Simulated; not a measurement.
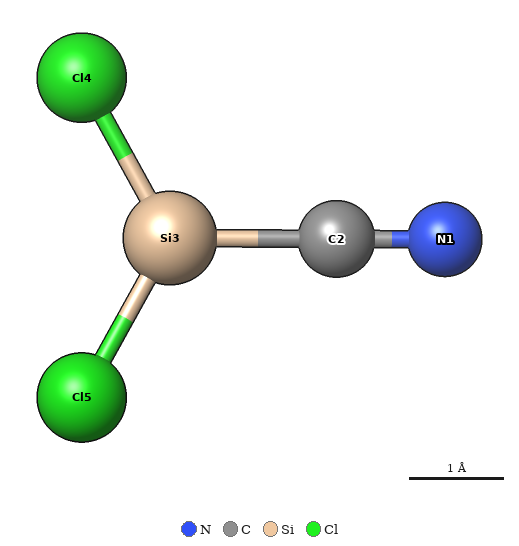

Fig. 1: The structure as given in the input (ball-and-stick view, seen on its broad side; atoms are numbered from 1 in the order of the input).

**Single-point calculation, with input and output: CCl$_{2}$NSi (charge +1)**

- system: CCl$_{2}$NSi, charge +1
- method: B2PLYP/def2-SVP, RKS

The geometry was optimised with PBE0/def2-SVP.

## Input file
```yaml
crystal:
  periodic: [false, false, false]
  atoms:
    - symbol: N
      position_ang: [1.324761, -1.402668, 1.409197]
    - symbol: C
      position_ang: [0.682737, -0.724868, 0.716690]
    - symbol: Si
      position_ang: [-0.303879, 0.316534, -0.346556]
    - symbol: Cl
      position_ang: [-1.892865, -0.440121, -1.203138]
    - symbol: Cl
      position_ang: [0.239046, 2.177422, -0.617594]
basis:
  gaussian:
    orbitals: def2-SVP
total_charge: 1
hamiltonian:
  xc: {name: B2PLYP}
correlation:
  frozen_orbitals: {C: 1, Cl: 5, "N": 1, Si: 5}
```

Machine: 1 thread of Arm Neoverse V2, 24 GiB of memory available, shared host.

Command:
```bash
dft run input.yaml --threads 1 --pin off --max-ram 3480MiB --events-out events.jsonl --progress --plain --runs-dir runs
```

## What the program printed
```
Functional definition: B2PLYP
  name "B2PLYP"
  parameter a = 0.53
  parameter c = 0.27
  exchange = (1 - a)*b88_x + a*exact_x
  correlation = (1 - c)*lyp_c + c*(mp2_os + mp2_ss)
770 factors; integrals over basis functions are off by at most 8.6e-4 eV
mean field evaluation 1: about -35405.9773 eV, gradient 4.2e1 eV
mean field evaluation 2: about -35406.3157 eV, gradient 4.1e1 eV
mean field evaluation 4: about -35410.5085 eV, gradient 8.8e0 eV
mean field evaluation 8: about -35410.6973 eV, gradient 6.1e-1 eV
mean field evaluation 16: about -35410.6985 eV, gradient 3.0e-4 eV
mean field -35410.69848146 eV, -1301.3191669602 hartree, gradient 1.9e-6 eV, S^2 0.000000; 0 other end points of the search recorded, 0 dependent functions left out
17 core orbitals not correlated: weight in the atoms' cores, before any rotation towards them, 1.000 or more for the frozen orbitals, at most 0.000 for the correlated occupied ones
reference -35410.69861668 eV, -1301.3191719294 hartree; 13, 13 occupied and 52, 52 virtual orbitals, 770 factors
second order -21.23492396 eV of doubles, -0.00000000 eV of singles
Total energy: -35416.43204615 eV, -1301.5298715761 hartree
```

## Results in brief

| quantity | value |
| --- | --- |
| outcome | converged |
| total energy | −1301.529872 hartree |
| SCF energy | −1301.319172 hartree |
| basis functions | 82 |
| SCF solution under orbital rotations | stable |
| wall time | 4.2 s |
| peak memory | 0.15 GiB |
